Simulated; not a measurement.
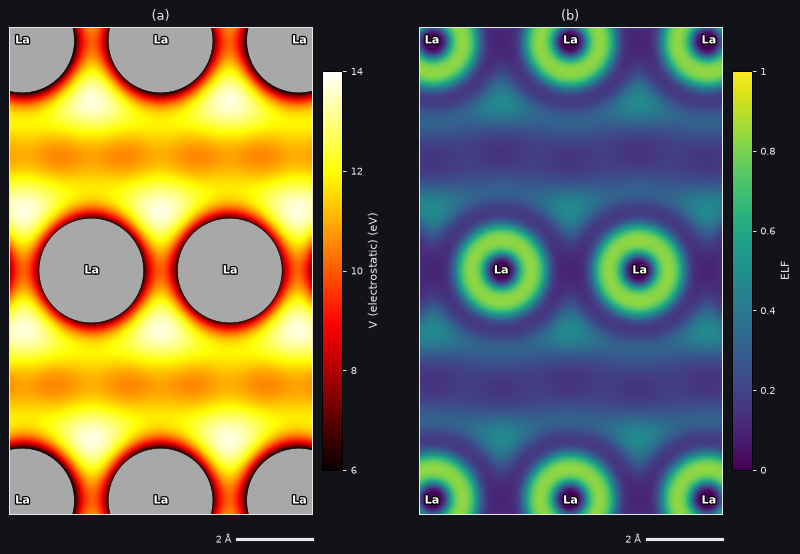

The picture shows: La. (a) electrostatic potential (local pseudopotential plus Hartree) felt by an electron; (b) electron localisation function on the (001) plane of the conventional cell. Grey discs cover the atomic cores in the potential map.

Space group C2/c; set up as La, beta-Sn type; a generated structure, not necessarily the stable one; changed on purpose from its base cell (volume × 1.04); the program warned that a starting moment wasn't kept; spin-polarised, but the moments vanished.

Level of theory: DFT, PBE, plane waves (420 eV) with PAW, scalar-relativistic.

Core electrons are frozen (PAW), and the valence fields are smoothed inside the atomic spheres.

### Describe what can be read from this map.

- Atoms in the plane: La.
- La–La (3.70 Å): the ELF is about 0.10 at the midpoint; no localised pair shows between them.
- The features right at La lie inside the PAW spheres, where the map follows smoothed inner orbitals and isn't to be read closely.
- Outside the cores the potential energy rises away from the atoms and is highest about 2.4 Å from the nearest atoms; its zero is arbitrary.

### Does the calculation give a band gap?

It is gapless in this calculation (a metal or semimetal).

A run of the PBE equation of state behind this (2 atoms in its input) took 86 s of wall time on 2 threads of Arm Neoverse V1, with a peak memory of 0.88 GiB. The command was `dft run input.yaml --threads 2 --pin off --max-ram 6144MiB --backend cpu --events-out ev --progress --plain --runs-dir out`. The host was shared, and the program was a development build.
